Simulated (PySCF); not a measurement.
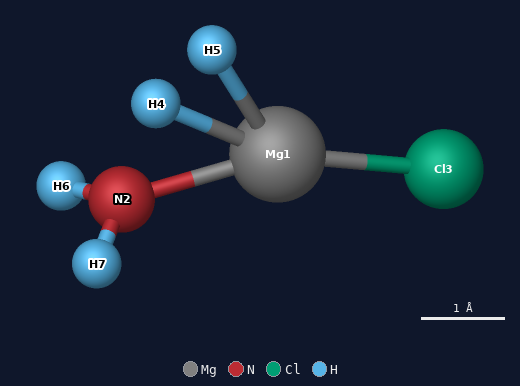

Figure 1. The structure (ball-and-stick view, seen at a tilt; atoms are numbered from 1 in the order of the input). Sticks mark near contacts.

## MgNH₄Cl: single-point calculation

MgNH₄Cl, computed with RKS B3LYP-D4/6-31G, density fitting (PySCF 2.14.0).

The geometry is a transition state. The reaction was set up to form Mg1–H5 and N2–H4 and to break Mg1–N2 and H4–H5 (atoms counted from 1 in the order of the input); sticks are drawn by distance alone. The run did not end well. The geometry comes from this level: PBE0-D4/def2-TZVP.

Input file:
```python
import json, numpy as np
from pyscf import gto, scf, dft, mp, cc
EV, BOHR = 27.211386245988, 0.529177210903
mol = gto.M(atom="""
Mg -0.803205 0.322622 -0.574122
N 0.897394 -0.460902 0.085288
Cl -2.280165 0.822234 -2.111443
H 0.066420 0.162658 1.078590
H -0.744321 0.641359 1.336453
H 1.054751 -1.452875 0.221404
H 1.809126 -0.034996 -0.036069
""", basis="6-31g", charge=0, spin=0, max_memory=7225, verbose=0)
def mean_field(mol, dm=None):
    mf = dft.RKS(mol, xc="b3lypg").density_fit()
    mf.conv_tol = 1e-9; mf.grids.level = 4
    mf.kernel(dm0=dm)
    if not mf.converged: mf = mf.newton().run(mf.mo_coeff, mf.mo_occ)
    assert mf.converged
    return mf
def d4(mol):
    from pyscf.dispersion.dftd4 import DFTD4Dispersion
    real = gto.M(atom=[(mol.atom_pure_symbol(i), mol.atom_coord(i)) for i in range(7)], unit='B', charge=mol.charge, spin=None, basis='def2-svp', verbose=0)
    r = DFTD4Dispersion(real, xc="b3lyp", atm=True).get_dispersion(grad=True); return r["energy"], r["gradient"]
def energy_and_gradient(mol, dm=None):
    mf = mean_field(mol, dm); e, g = d4(mol)
    return mf, (mf.e_tot + e) * EV, (mf.nuc_grad_method().kernel()[:7] + g) * EV / BOHR
out = {}
mf = mean_field(mol); e = d4(mol)[0]
out.update(energy=(mf.e_tot + e) * EV, converged=True, dispersion=e * EV)
out['s2'] = mf.spin_square()[0]; out['nelec'] = mol.nelec
print(f"Total energy {out['energy']:.6f} eV, <S^2> {out['s2']:.4f}")
json.dump(out, open("out.json", "w"), default=float)
```

Hardware: 4 threads of Oxide Virtual Turin-like, 27 GiB of memory available, shared host.

Launch command:
```bash
OMP_NUM_THREADS=4 python run.py
```

Output:
```
Some elements are not found in the specified auxiliary basis set cc-pvdz-jkfit.
To proceed, you can generate even-tempered Gaussian (ETB) functions for the missing elements.
Three routines are available for this system:
1. PySCF's built-in basis generation function
    mf.with_df.auxbasis = pyscf.df.make_auxbasis(mol)
2. ORCA recommended AutoAux ETB
    mf.with_df.auxbasis = pyscf.df.autoaux(mol)
3. Gaussian package recommended ETB
    mf.with_df.auxbasis = pyscf.df.autoabs(mol)

pyscf.lib.exceptions.BasisNotFoundError: Basis set not found for Mg

During handling of the above exception, another exception occurred:

KeyError: 'Basis set cc-pvdz-jkfit does not exist'

During handling of the above exception, another exception occurred:

pyscf.lib.exceptions.BasisNotFoundError: Basis set not found for Mg in cc-pvdz-jkfit
```

Outcome:

- outcome: ended with an error
- wall time: 1.2 s (CPU time 1.7 s)
- peak memory: 0.27 GiB

What went wrong:

The run ended with an error.
